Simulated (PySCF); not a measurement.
Geometry relaxation of SiH₄O

System: SiH₄O.
Method: PBE0-D3(BJ)/def2-SVP geometry optimisation, gas phase (PySCF 2.14.0).

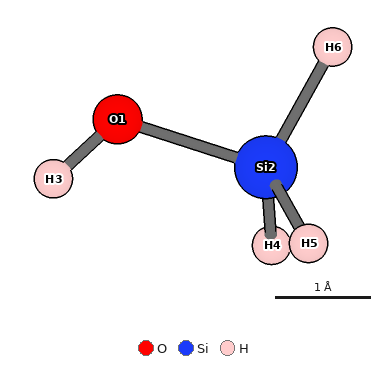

Figure 1. The input geometry (ball-and-stick view, seen on its broad side; atoms are numbered from 1 in the order of the input).

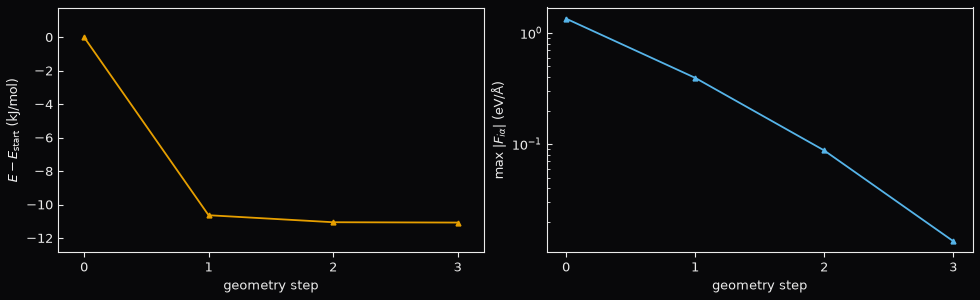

Figure 2. Progress of the relaxation, step by step (steps are counted from 0).

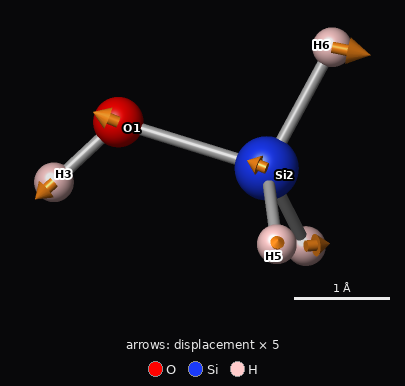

Figure 3. The starting structure with the displacements as orange arrows, magnified 5 times (ball-and-stick view, seen at a tilt). The two geometries are laid on each other by the best rigid fit. The energy falls by 11.1 kJ/mol in 3 geometry steps. Largest force component: 1.3 eV/Å at the start, 0.013 eV/Å at the end. H6 moves most after the best rigid fit: 0.083 Å. Largest moves by element: H 0.083 Å, O 0.058 Å, Si 0.046 Å. Among the contacts that change: Si2–H4 1.450 → 1.497 Å, Si2–H6 1.452 → 1.487 Å, Si2–H5 1.466 → 1.498 Å, O1–H3 0.930 → 0.961 Å. Among the angles that change: H4–Si2–H6 114.3° → 109.4°, O1–Si2–H6 101.5° → 106.3°, O1–Si2–H4 108.5° → 112.0°. (Atoms are counted from 1 in the order of the input.)

The input that produced these results follows, with the program's output.

Input:
```
{"job": {"xc": "PBE0", "basis": "def2-SVP", "d3": "d3bj", "grid": 1, "shake": 0.01, "kind": "geom"}, "charge": 0, "multiplicity": 1}
O      1.128980    -0.202560     0.486270
Si    -0.429690     0.045030    -0.010770
H      1.820620    -0.198670    -0.135810
H     -0.793120    -1.014610    -0.931550
H     -0.556390     1.330560    -0.704380
H     -1.146240     0.010240     1.251580
```

The first line tells a small driver script what to run in PySCF; the rest is the geometry in Å.

Command:
```bash
OMP_NUM_THREADS=1 python <driver script> task.json out
```

What the program printed:
```
step   0  E = -366.78150643  max force = 0.026210
step   1  E = -366.78555688  max force = 0.007690
step   2  E = -366.78571640  max force = 0.001707
step   3  E = -366.78572383  max force = 0.000261
optimisation converged
```

Trajectory as extended XYZ (Å, eV, eV/Å), 4 frames, from step=0 to step=3:
```
6
Properties=species:S:1:pos:R:3:forces:R:3 step=0 energy=-9980.63316
O     1.1290   -0.2026    0.4863   -0.7687   0.0022   1.3478
Si   -0.4297    0.0450   -0.0108    0.9577   0.0614   0.2554
H     1.8206   -0.1987   -0.1358    1.2908   0.0048  -1.2281
H    -0.7931   -1.0146   -0.9315   -0.5460  -0.6234  -0.5560
H    -0.5564    1.3306   -0.7044   -0.2478   0.5380  -0.2461
H    -1.1462    0.0102    1.2516   -0.6860   0.0170   0.4269
6
Properties=species:S:1:pos:R:3:forces:R:3 step=1 energy=-9980.74338
O     1.3726   -0.0795    0.5172    0.3954  -0.0100  -0.2804
Si   -0.1998    0.1298    0.0174   -0.1808   0.0260  -0.0788
H     2.0604   -0.0559   -0.1674   -0.3797  -0.0110   0.3485
H    -0.6467   -0.9515   -0.9211    0.0431   0.0286   0.0110
H    -0.3978    1.4444   -0.6742    0.0253  -0.0163  -0.0138
H    -1.0662    0.0961    1.2292    0.0967  -0.0173   0.0134
6
Properties=species:S:1:pos:R:3:forces:R:3 step=2 energy=-9980.74772
O     1.3673   -0.0806    0.5194    0.0878  -0.0042  -0.0292
Si   -0.2035    0.1320    0.0125   -0.0769   0.0101  -0.0056
H     2.0488   -0.0579   -0.1596   -0.0436  -0.0042   0.0471
H    -0.6430   -0.9496   -0.9257    0.0095   0.0104  -0.0094
H    -0.3962    1.4460   -0.6802    0.0084  -0.0085  -0.0102
H    -1.0507    0.0935    1.2347    0.0147  -0.0036   0.0074
6
Properties=species:S:1:pos:R:3:forces:R:3 step=3 energy=-9980.74792
O     1.3664   -0.0813    0.5202   -0.0020  -0.0001   0.0134
Si   -0.2053    0.1326    0.0124   -0.0103   0.0008   0.0034
H     2.0474   -0.0595   -0.1574    0.0094  -0.0021  -0.0086
H    -0.6423   -0.9471   -0.9285   -0.0004   0.0029  -0.0051
H    -0.3949    1.4457   -0.6825    0.0008  -0.0007  -0.0030
H    -1.0488    0.0931    1.2369    0.0025  -0.0008  -0.0001
```

Results in brief:

```tsv
quantity	value
outcome	converged
total energy	−366.785724 hartree
dipole moment	1.40 D
point group	Cs
hardware	1 CPU thread, shared host
wall time	2.2 s
peak memory	0.33 GiB
```

Hardware: one thread of Arm Neoverse V2. The machine was shared with other jobs.
